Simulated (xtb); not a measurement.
# C2H9SeSi+ (SMILES C[Se+](C)[SiH3]) at GFN2-xTB

We compute a structure relaxation of C2H9SeSi+. 

The calculation is run with xtb 6.7.1 later snapshot.

**1. The system as given**

C2H9SeSi+: 13 atoms, total charge +1, spin state singlet. SMILES: `C[Se+](C)[SiH3]`. All atoms were displaced at random from a relaxed shape. The run starts from this shape.

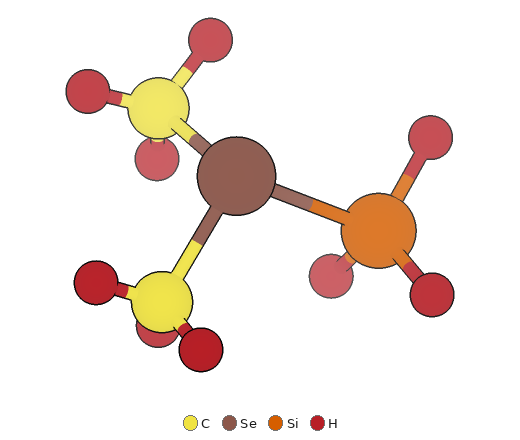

Viewed from a chosen angle; carbon yellow, selenium brown, silicon orange, hydrogen red.

**2. A geometry optimisation at GFN2-xTB**

File xcontrol:

```
$opt
   engine=rf
$end
```

File struc.xyz:

```xyz
13

C      0.12278000     1.67709000    -0.61501000
Se     0.76539000    -0.22777000    -0.70417000
C      1.34393000    -0.43098000     1.14940000
Si    -1.34675000    -1.34866000    -0.57342000
H     -0.49451000     1.80058000    -1.61659000
H     -0.59140000     1.74758000     0.20074000
H      0.95091000     2.28724000    -0.49220000
H      1.54579000    -1.41196000     1.30100000
H      0.45637000    -0.04013000     1.73568000
H      2.13605000     0.15263000     1.21781000
H     -1.99004000    -1.03292000    -1.84740000
H     -1.98257000    -0.66194000     0.54084000
H     -0.96861000    -2.74255000    -0.41401000
```

The run is started by

```console
$ xtb struc.xyz -o normal -I xcontrol -c 1 | tee struc.out
```

What it wrote:

```text
* xtb version 6.7.1
   ID    Z sym.   atoms
    1    6 C      1, 3
    2   34 Se     2
    3   14 Si     4
    4    1 H      5-13

           -------------------------------------------------
          |                Calculation Setup                |
           -------------------------------------------------

          program call               : xtb struc.xyz -o normal -I xcontrol -c 1
          coordinate file            : struc.xyz
          omp threads                :                     1

           -------------------------------------------------
          |                 G F N 2 - x T B                 |
           -------------------------------------------------

      * Hamiltonian:
        H0-scaling (s, p, d)           1.850000    2.230000    2.230000
        zeta-weighting                 0.500000
      * Dispersion:
        s8                             2.700000
        a1                             0.520000
        a2                             5.000000
        s9                             5.000000
      * Repulsion:
        kExp                           1.500000    1.000000
        rExp                           1.000000
      * Coulomb:
        alpha                          2.000000
        third order                    shell-resolved
        anisotropic                    true
        a3                             3.000000
        a5                             4.000000
        cn-shift                       1.200000
        cn-exp                         4.000000
        max-rad                        5.000000

          ...................................................
          :                      SETUP                      :
          :.................................................:
          :  # basis functions                  37          :
          :  # atomic orbitals                  35          :
          :  # shells                           19          :
          :  # electrons                        26          :
          :  max. iterations                   250          :
          :  Hamiltonian                  GFN2-xTB          :
          :  restarted?                      false          :
          :  GBSA solvation                  false          :
          :  PC potential                    false          :
          :  electronic temp.          300.0000000     K    :
          :  accuracy                    1.0000000          :
          :  -> integral cutoff          0.2500000E+02      :
          :  -> integral neglect         0.1000000E-07      :
          :  -> SCF convergence          0.1000000E-05 Eh   :
          :  -> wf. convergence          0.1000000E-03 e    :
          :  Broyden damping             0.4000000          :
          :  net charge                          1          :
          :  unpaired electrons                  0          :
          ...................................................

 iter      E             dE          RMSdq      gap      omega  full diag
   1    -13.4225782 -0.134226E+02  0.739E+00    4.77       0.0  T
   2    -13.4975113 -0.749331E-01  0.334E+00    4.44       1.0  T
   3    -13.5002975 -0.278621E-02  0.266E+00    4.65       1.0  T
[... 10 lines of this table left out ...]
  14    -13.5019480 -0.160675E-09  0.433E-05    4.59     640.8  T

   *** convergence criteria satisfied after 14 iterations ***

         #    Occupation            Energy/Eh            Energy/eV
      -------------------------------------------------------------
         1        2.0000           -0.9596759             -26.1141
       ...           ...                  ...                  ...
         7        2.0000           -0.6688294             -18.1998
         8        2.0000           -0.6627931             -18.0355
         9        2.0000           -0.6366228             -17.3234
[... 8 lines of this table left out ...]
        18                         -0.3567044              -9.7064
       ...                                ...                  ...
        35                          0.8020160              21.8240
      -------------------------------------------------------------
                  HL-Gap            0.1686754 Eh            4.5899 eV
             Fermi-level           -0.4962708 Eh          -13.5042 eV

 SCC (total)                   0 d,  0 h,  0 min,  0.007 sec
 SCC setup                      ...        0 min,  0.000 sec (  0.996%)
 Dispersion                     ...        0 min,  0.000 sec (  0.788%)
 classical contributions        ...        0 min,  0.000 sec (  0.160%)
 integral evaluation            ...        0 min,  0.001 sec ( 12.193%)
 iterations                     ...        0 min,  0.004 sec ( 61.421%)
 molecular gradient             ...        0 min,  0.002 sec ( 23.371%)
 printout                       ...        0 min,  0.000 sec (  0.874%)

[... 3 lines left out ...]
         :: total energy             -13.332246170192 Eh    ::
[... 32 lines left out ...]
          :   energy convergence         0.5000000E-05 Eh   :
          :   grad. convergence          0.1000000E-02 Eh/α :
[... 26 lines left out ...]
 * total energy  :   -13.3322462 Eh     change       -0.3073097E-12 Eh
[... 16 lines left out ...]
 * total energy  :   -13.3528732 Eh     change       -0.2062703E-01 Eh
[... 16 lines left out ...]
 * total energy  :   -13.3549443 Eh     change       -0.2071134E-02 Eh
[... 16 lines left out ...]
 * total energy  :   -13.3551726 Eh     change       -0.2282157E-03 Eh
[... 16 lines left out ...]
 * total energy  :   -13.3552780 Eh     change       -0.1054745E-03 Eh
[... 18 lines left out ...]
 * total energy  :   -13.3553038 Eh     change       -0.2581827E-04 Eh
[... 18 lines left out ...]
 * total energy  :   -13.3553195 Eh     change       -0.1569043E-04 Eh
[... 18 lines left out ...]
 * total energy  :   -13.3553237 Eh     change       -0.4162372E-05 Eh
[... 17 lines left out ...]
 * total energy  :   -13.3553292 Eh     change       -0.5493363E-05 Eh
[... 17 lines left out ...]
 * total energy  :   -13.3553333 Eh     change       -0.4076533E-05 Eh
[... 4 lines left out ...]
   *** GEOMETRY OPTIMIZATION CONVERGED AFTER 10 ITERATIONS ***
[... 2 lines left out ...]
 total energy gain   :        -0.0230871 Eh      -14.4874 kcal/mol
[... 15 lines left out ...]
 final structure:
[... 37 lines left out ...]
          |                Final Singlepoint                |
[... 18 lines left out ...]
          :  -> SCF convergence          0.1000000E-05 Eh   :
          :  -> wf. convergence          0.1000000E-03 e    :
[... 10 lines left out ...]
   *** convergence criteria satisfied after 3 iterations ***
[... 16 lines left out ...]
 SCC (total)                   0 d,  0 h,  0 min,  0.004 sec
 SCC setup                      ...        0 min,  0.000 sec (  1.352%)
 Dispersion                     ...        0 min,  0.000 sec (  0.904%)
 classical contributions        ...        0 min,  0.000 sec (  0.276%)
 integral evaluation            ...        0 min,  0.001 sec ( 21.558%)
 iterations                     ...        0 min,  0.001 sec ( 28.773%)
 molecular gradient             ...        0 min,  0.002 sec ( 44.120%)
 printout                       ...        0 min,  0.000 sec (  2.617%)

         :::::::::::::::::::::::::::::::::::::::::::::::::::::
         ::                     SUMMARY                     ::
         :::::::::::::::::::::::::::::::::::::::::::::::::::::
         :: total energy             -13.355333269719 Eh    ::
         :: gradient norm              0.000816166926 Eh/a0 ::
         :: HOMO-LUMO gap              4.546811590639 eV    ::
         ::.................................................::
         :: SCC energy               -13.498533058771 Eh    ::
         :: -> isotropic ES            0.103340411359 Eh    ::
         :: -> anisotropic ES         -0.007447166874 Eh    ::
         :: -> anisotropic XC          0.003574860832 Eh    ::
         :: -> dispersion             -0.007209114387 Eh    ::
         :: repulsion energy           0.143199789051 Eh    ::
         :: add. restraining           0.000000000000 Eh    ::
         :: total charge               1.000000000000 e     ::
         :::::::::::::::::::::::::::::::::::::::::::::::::::::

           -------------------------------------------------
          |                Property Printout                |
           -------------------------------------------------

    * Orbital Energies and Occupations

         #    Occupation            Energy/Eh            Energy/eV
      -------------------------------------------------------------
         1        2.0000           -0.9557608             -26.0076
         2        2.0000           -0.8980156             -24.4362
         3        2.0000           -0.7736074             -21.0509
[... 20 lines of this table left out ...]
        24                         -0.0253659              -0.6902
       ...                                ...                  ...
        35                          0.7657078              20.8360
      -------------------------------------------------------------
                  HL-Gap            0.1670923 Eh            4.5468 eV
             Fermi-level           -0.4920008 Eh          -13.3880 eV

     #   Z          covCN         q      C6AA      α(0)
     1   6          3.743    -0.113    22.742     6.803
     2  34          2.778     0.038   234.454    26.681
     3   6          3.743    -0.113    22.740     6.803
[... 9 lines of this table left out ...]
    13   1          0.920     0.012     2.861     2.646

 Mol. C6AA /au·bohr⁶  :       2250.325915
 Mol. C8AA /au·bohr⁸  :      94583.105431
 Mol. α(0) /au        :         79.548909

Wiberg/Mayer (AO) data.
largest (>0.10) Wiberg bond orders for each atom

 ---------------------------------------------------------------------------
     #   Z sym  total        # sym  WBO       # sym  WBO       # sym  WBO
 ---------------------------------------------------------------------------
     1   6      3.965 --     2      1.077     5      0.953     6      0.952
                             7      0.949
     2  34      3.162 --     1      1.077     3      1.077     4      0.697
     3   6      3.965 --     2      1.077     8      0.953     9      0.952
                            10      0.949
     4  14      3.365 --    13      0.881    11      0.881    12      0.876
                             2      0.697
     5   1      0.988 --     1      0.953
     6   1      0.990 --     1      0.952
     7   1      0.986 --     1      0.949
[... 5 lines of this table left out ...]
    13   1      0.999 --     4      0.881
 ---------------------------------------------------------------------------

Topologies differ in total number of bonds
Writing topology from bond orders to xtbtopo.mol

molecular dipole:
                 x           y           z       tot (Debye)
 q only:       -0.755      -0.711      -0.282
   full:       -0.545      -0.593      -0.291       2.177
molecular quadrupole (traceless):
                xx          xy          yy          xz          yz          zz
 q only:        0.969       5.114       2.735       4.944       0.024      -3.705
  q+dip:        0.020       3.951       2.834       4.847       0.007      -2.854
   full:        0.918       5.153       2.867       5.175      -0.082      -3.784

           -------------------------------------------------
          |                Geometry Summary                 |
           -------------------------------------------------

      molecular mass/u    :      140.1378258
   center of mass at/Å    :        0.2351680      -0.2851396      -0.4778994
  moments of inertia/u·Å² :        0.1108754E+03   0.2058312E+03   0.2454706E+03
rotational constants/cm⁻¹ :        0.1520412E+00   0.8190027E-01   0.6867475E-01

 * 11 selected distances

     #   Z          #   Z                                           value/Å
     1   6          2  34                                         1.9426757
     2  34          3   6                                         1.9427313 (max)
     1   6          5   1                                         1.0879086
     1   6          6   1                                         1.0881947
     1   6          7   1                                         1.0891140
     3   6          8   1                                         1.0879645
     3   6          9   1                                         1.0876080 (min)
     3   6         10   1                                         1.0894110
     4  14         11   1                                         1.4584116
     4  14         12   1                                         1.4643305
     4  14         13   1                                         1.4586493

 * 3 distinct bonds (by element types)

   Z      Z             #   av. dist./Å        max./Å        min./Å
   1 H    6 C           6     1.0883668     1.0894110     1.0876080
   1 H   14 Si          3     1.4604638     1.4643305     1.4584116
   6 C   34 Se          2     1.9427035     1.9427313     1.9426757

optimized geometry written to: xtbopt.xyz

           -------------------------------------------------
          | TOTAL ENERGY              -13.355333269719 Eh   |
          | GRADIENT NORM               0.000816166926 Eh/α |
          | HOMO-LUMO GAP               4.546811590639 eV   |
           -------------------------------------------------

------------------------------------------------------------------------
------------------------------------------------------------------------
 total:
 * wall-time:     0 d,  0 h,  0 min,  0.073 sec
 *  cpu-time:     0 d,  0 h,  0 min,  0.073 sec
 * ratio c/w:     1.000 speedup
 SCF:
 * wall-time:     0 d,  0 h,  0 min,  0.007 sec
 *  cpu-time:     0 d,  0 h,  0 min,  0.007 sec
 * ratio c/w:     1.000 speedup
 ANC optimizer:
 * wall-time:     0 d,  0 h,  0 min,  0.058 sec
 *  cpu-time:     0 d,  0 h,  0 min,  0.058 sec
 * ratio c/w:     1.000 speedup
```

Standard error:

```text
normal termination of xtb
```

Wall time 0.087 s (1 thread of Arm Neoverse V1, shared host).

Steps, from the record of the run:

```csv
step,energy from the first frame kept (eV)
0,0.0000
1,-0.5613
2,-0.6176
3,-0.6239
4,-0.6267
5,-0.6274
6,-0.6279
7,-0.6280
8,-0.6281
9,-0.6282
```

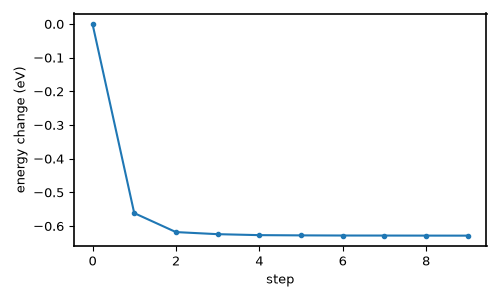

Energy along the run.

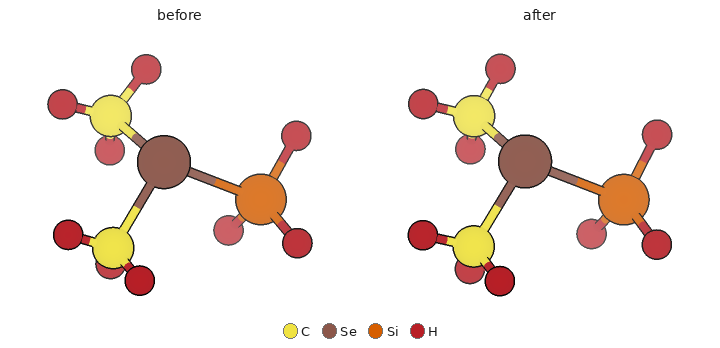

Before and after, at one scale.

After the run. Bond lengths: C1–Se2 1.943 Å, Se2–C3 1.943 Å, Se2–Si4 2.424 Å, C1–H5 1.088 Å, C1–H6 1.088 Å, C1–H7 1.089 Å, C3–H8 1.088 Å, C3–H9 1.088 Å, C3–H10 1.089 Å, Si4–H11 1.458 Å, Si4–H12 1.464 Å, Si4–H13 1.459 Å. Some angles: C1–Se2–C3 98.9°, C1–Se2–Si4 99.7°, C3–Se2–Si4 99.8°, Se2–C1–H5 108.3°, Se2–C1–H6 110.2°, Se2–C1–H7 108.3°, Se2–C3–H8 108.3°, Se2–C3–H9 110.1°, Se2–C3–H10 108.3°, Se2–Si4–H11 101.3°.

**3. What came out**

Level: GFN2-xTB.

| quantity | value |
| --- | --- |
| total energy at the end | -13.35533 Eh |
| HOMO energy | -15.66 eV |
| LUMO energy | -11.11 eV |
| HOMO–LUMO gap | 4.55 eV |
| dispersion energy | -18.93 kJ/mol |
| mean polarisability (D4 model) | 79.5 bohr³ |

**Reading.** At the final geometry: Bond lengths: C1–Se2 1.943 Å, Se2–C3 1.943 Å, Se2–Si4 2.424 Å, C1–H5 1.088 Å, C1–H6 1.088 Å, C1–H7 1.089 Å, C3–H8 1.088 Å, C3–H9 1.088 Å, C3–H10 1.089 Å, Si4–H11 1.458 Å, Si4–H12 1.464 Å, Si4–H13 1.459 Å. Some angles: C1–Se2–C3 98.9°, C1–Se2–Si4 99.7°, C3–Se2–Si4 99.8°, Se2–C1–H5 108.3°, Se2–C1–H6 110.2°, Se2–C1–H7 108.3°, Se2–C3–H8 108.3°, Se2–C3–H9 110.1°, Se2–C3–H10 108.3°, Se2–Si4–H11 101.3°. The optimisation took 10 steps and changed the energy by -0.628 eV.
